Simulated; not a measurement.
## Si: field-gradient calculation

The run: field-gradient calculation of Si (P6₃/mmc, 2 atoms in the cell). Method and program: DFT, PBE, all-electron PAW with datasets made for the crystal, scalar-relativistic, no spin polarisation.

Its volume is 1.05 times that of the source entry. It belongs to a series of runs on one base structure; here: volume scaled by 1.05, crystal datasets. Figures and captions count atoms from 1; the log counts them from 0 in places.

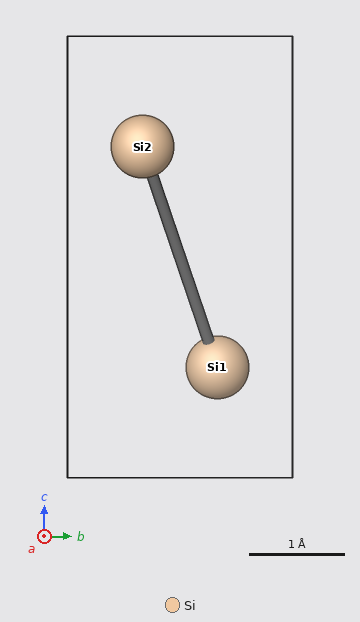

Fig. 1: The input geometry (ball-and-stick view of the cell of the calculation, along the a axis; atoms are numbered from 1 in the order of the input). Near neighbours in the crystal (not all of them lie inside the picture): Si has 12 Si at 2.73 to 2.81 Å.

Input:
```yaml
crystal:
  lattice:
    - [2.7338539431, 0.0, 0.0]
    - [-1.3669269716, 2.367586965, 0.0]
    - [0.0, 0.0, 4.6479152148]
  atoms:
    - { symbol: Si, position: [0.3333333333, 0.6666666667, 0.25] }
    - { symbol: Si, position: [0.6666666667, 0.3333333333, 0.75] }
kpoints:
  mp_grid: { grid: [15, 15, 8] }
scf:
  occupations: { method: fermi_dirac, width: 0.05 }
hamiltonian:
  xc: pbe
  pseudopotentials: { kind: all_electron, datasets: crystal }
output:
  forces: true
  stress: true
  eigenvalues: true
  efg: { contact_densities: true }
```

Launch command:
```bash
dft run input.yaml --threads 1 --pin off --max-ram 2048MiB --backend cpu --events-out ev --progress --plain --runs-dir out
```

The program's output:
```
hamiltonian.pseudopotentials.datasets: crystal makes datasets for this crystal and solves the spheres of its atoms anew in each pass: cutoff 180.0 eV, the density's 720.0 eV; recipe ab1f5aa9af16.33, for an error of 0.50 meV an atom under PBE, 1.0 meV for the cell; an energy difference from a run of another recipe may be off by several times the error for the cell, under r2SCAN by more, where some 0.1 meV an atom stays at smaller errors; Si in spheres of 1.365 Å, 4 of its electrons in bands
band count auto-derived: 10 (N_el = 8.0; filled up to band 4; 8 by the electrons, moments and atoms)
Engine: dft, aarch64-unknown-linux-gnu
Pseudopotentials: kind: all_electron
Pseudopotential: Si, paw, valence charge 4, recommended cutoff 180 eV (normal), crystal/all_electron/pbe/scalar/gaussian/Si, Koelling and Harmon's equation, gaussian nucleus
Functional definition: PBE
  parameter kappa = 0.804
  parameter beta = 0.06672455060314922
  exchange = pbe_x(kappa = kappa, mu = beta*pi^2/3)
  correlation = pbe_c(beta = beta)
Crystal: 2 atoms, lattice volume = 30.084 Å³
Basis set: ecut = 180 eV, 149 PW (Γ), exchange–correlation on 24×24×48 points (8 copies of the dense FFT grid, shifted against one another)
Bands: 10, of which v1, the nominal top of the filled ones, is band 4 counted from 1 (3 counted from 0)
Symmetry: 24 space group operations
Space group: P63/mmc (ITA 194), of the structure as read, at distance tolerance 3.1e-5 Å
k-points: 135 of 1800
Non-local potential: Si, projectors of the file, l = 0: 1, l = 1: 1
PAW form: soft (Blöchl's): semilocal exchange-correlation on the pseudo side does not see the compensation charge
PAW one-centre angular grid: Si, 110 points (default); XC on its mesh's 1999 points in the sphere
Initial density: superposition of atomic densities (neutral atoms: chi_scale 0, normalization atom)
Initial wavefunctions: pseudopotential atomic-orbital guess
Functional: x = pbe(κ = 0.804, μ = 0.2195149727645171), c = pbe(β = 0.06672455060314922)
iter 1 solved again at ethr=6.16e-4 eV; its pass at ethr=1.00e-1 eV (dr2=4.93e-2 eV) is discarded
SCF iter   1: F=—  HF=-15783.493093 eV  |F-HF|=—  |Δ(HF+E_count)|=         —  Δρ=1.85e-2  dr2=8.53e-2  ethr=6.16e-4  ⟨swp⟩=3.7  Hψ=9371  notcnv=0
preconditioner: auto → none  [metal: Δε(μ)=0.027 eV  Ē_g=11.716 eV  σ=0.050 eV  W_gap=0.13  n_scr=2 (ndim 8)  ℏωp=19.1 eV  f_vac=0.001  D(μ)=0.93/eV (n_scr^D=2)  sad-step TF]
SCF iter   2: F=—  HF=-15783.502717 eV  |F-HF|=—  |Δ(HF+E_count)|=   9.62e-3  Δρ=1.14e-2  dr2=3.28e-2  ethr=6.16e-4  ⟨swp⟩=2.3  Hψ=2248  notcnv=0  defer=11
iter 3 solved again at ethr=5.99e-6 eV; its pass at ethr=4.10e-4 eV (dr2=4.79e-4 eV) is discarded
SCF iter   3: F=—  HF=-15783.516338 eV  |F-HF|=—  |Δ(HF+E_count)|=   1.36e-2  Δρ=1.29e-3  dr2=4.53e-4  ethr=5.99e-6  ⟨swp⟩=2.1  Hψ=5971  notcnv=0  defer=1
SCF iter   4: F=—  HF=-15783.516220 eV  |F-HF|=—  |Δ(HF+E_count)|=   1.18e-4  Δρ=4.59e-4  dr2=5.46e-5  ethr=5.67e-6  ⟨swp⟩=2.0  Hψ=1914  notcnv=0  defer=1
SCF iter   5: F=—  HF=-15783.516213 eV  |F-HF|=—  |Δ(HF+E_count)|=   6.43e-6  Δρ=1.71e-5  dr2=5.39e-8  ethr=6.83e-7  ⟨swp⟩=2.1  Hψ=3218  notcnv=0  defer=1
SCF iter   6: F=-15783.516211 eV  HF=-15783.516211 eV  |F-HF|=9.48e-10  |Δ(HF+E_count)|=   2.52e-6  Δρ=2.73e-6  dr2=1.77e-9  ethr=6.73e-10  ⟨swp⟩=3.0  Hψ=2470  notcnv=0  defer=1
SCF 1 converged in 6 iterations: F = -15783.516208 eV  dr2 = 1.77e-9
  Residual-converged pass: ⟨swp⟩=2.1  Hψ=1878  notcnv=0  max |occ|·‖R‖ = 5.3e-6 eV (tolerance 5.3e-6 eV)  dr2=1.79e-9  dr2_onsite=1.67e-9  max |Δocc| = 2.5e-9
  greatest PAW one-centre occupation: 0.634 electrons in one spin orbital (limit 2), on the Si atom at site 1 (counted from 0), in its partial waves of l = 0
```

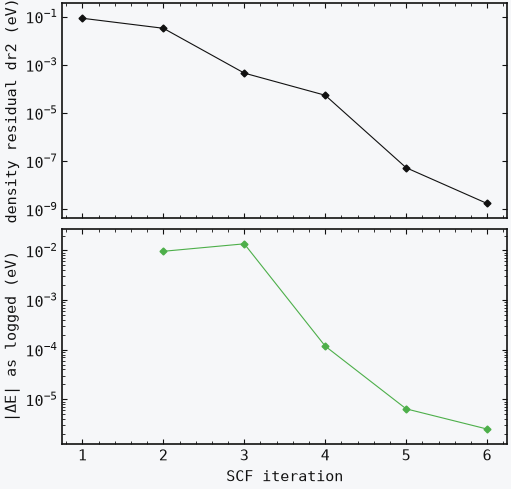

Fig. 2: Convergence of the self-consistent field: density residual dr2 and size of the energy change against the SCF iteration. The residual falls at every step.

```
SCF converged after 6 iterations
Free energy (F): -15783.516208 eV
Harris-Foulkes:  -15783.516208 eV  (|F-HF|=9.48e-10)
Internal energy: -15783.508793 eV  (E = F + TS)
E sigma→0 (E₀):  -15783.512501 eV
Entropy (-TS):   -0.007414 eV (-3.707 meV/atom)
Past the cutoff: the bands carry plane waves up to 1.75 times it, of which those up to 1.5 times it add -0.000044 eV an atom, each by itself; the spheres take 0.000035 eV an atom off the energy for waves past 1.75 times it
By the cutoff:   a pressure is off by up to 0.004 GPa (1.2 times the spheres' own share and the shells' term, over an atom's volume, and 0.004 GPa: a bound that held against runs at twice the plane waves)
Past the cutoffs: a stress includes 0.0001 GPa for waves and charges beyond them, in addition to the slope of what the spheres take
In the spheres:  the bands' charges fall short by 4.9e-7 e at most (sound up to 1e-3)
Fermi energy:    11.857968 eV
--- Per-component energies (eV) ---
  E_band       = 50.166439
  E_kinetic    = 86.474554
  E_local      = 43.146466  (includes V_loc(G=0)·N_el)
  E_nonlocal   = 3.993304
  E_hartree    = 1.024081
  E_xc         = -76.720384
  E_vxc        = -99.075445  (∫ρ·V_xc dr)
  E_paw        = -15769.443914  (= ΣΔE_a)
  E_vpaw       = -183.939640  (= ΣTr[D̂ρ^β])
  E_ewald      = -269.501983
  E_smearing   = -0.007414  (= −TS)
  E_closure    = 197.519085  (closes the sum)
  Σ components = -15783.516208   (vs F -15783.516208, Δ=0.00e0)
  The terms above E_closure are by the made datasets' own strengths, without shells solved beside the bands.
--- Forces (eV/Å), atoms counted from 1 ---
  atom   1  Si     0.00000000    -0.00000000     0.00000000
  atom   2  Si    -0.00000000     0.00000000    -0.00000000
  max |Σ_I F_I| component: 1.85e-17 eV/Å
--- Stress (GPa, compression-positive) ---
       -3.969480      -0.000000      -0.000000
       -0.000000      -3.969480      -0.000000
       -0.000000      -0.000000      -3.104732
  P = ⅓ Tr σ = -3.6812 GPa (-36.812 kbar)
--- PAW observables at the nuclei: V_zz in 10²¹ V/m², potentials from the cell's mean, atoms counted from 1 ---
  atom   1  Si V_zz =    +0.185262   η = 0.0000   by run symmetry: allowed
            electrostatic potential = -1361.412864 V   contact ρ = 12828.599212 e/Å³
  atom   2  Si V_zz =    +0.185262   η = 0.0000   by run symmetry: allowed
            electrostatic potential = -1361.412864 V   contact ρ = 12828.599212 e/Å³
--- Band table (eV; the first three rows and the last of 135) ---
  k-point 0: bands = ["-2.2525", "3.7930", "4.9923", "20.3334", "20.3334", "21.6911", "21.7166", "21.7166"]
  k-point 1: bands = ["-2.1478", "2.7521", "6.2230", "19.7067", "20.4156", "20.4156", "21.7812", "21.7812"]
  k-point 2: bands = ["-1.8340", "1.4653", "8.0774", "17.2220", "20.6593", "20.6593", "21.9334", "21.9334"]
  k-point 134: bands = ["7.4911", "7.4911", "7.5747", "7.5747", "8.4540", "8.4540", "18.4577", "18.4577"]
```

Key numbers:

```tsv
quantity	value
outcome	converged
space group (tolerance 0.01 Å)	P6₃/mmc (194)
electrons in bands (core shells apart)	8
free energy	−15783.5162 eV
Fermi energy	11.858 eV
pressure	−3.68 GPa
field gradient V_zz (10²¹ V/m²)	Si 0.19, Si 0.19
largest force (length of the vector)	under 0.001 eV/Å
hardware	1 thread of Arm Neoverse V2, 24 GiB of memory available, shared host
wall time	4.6 s
peak memory	0.28 GiB
```
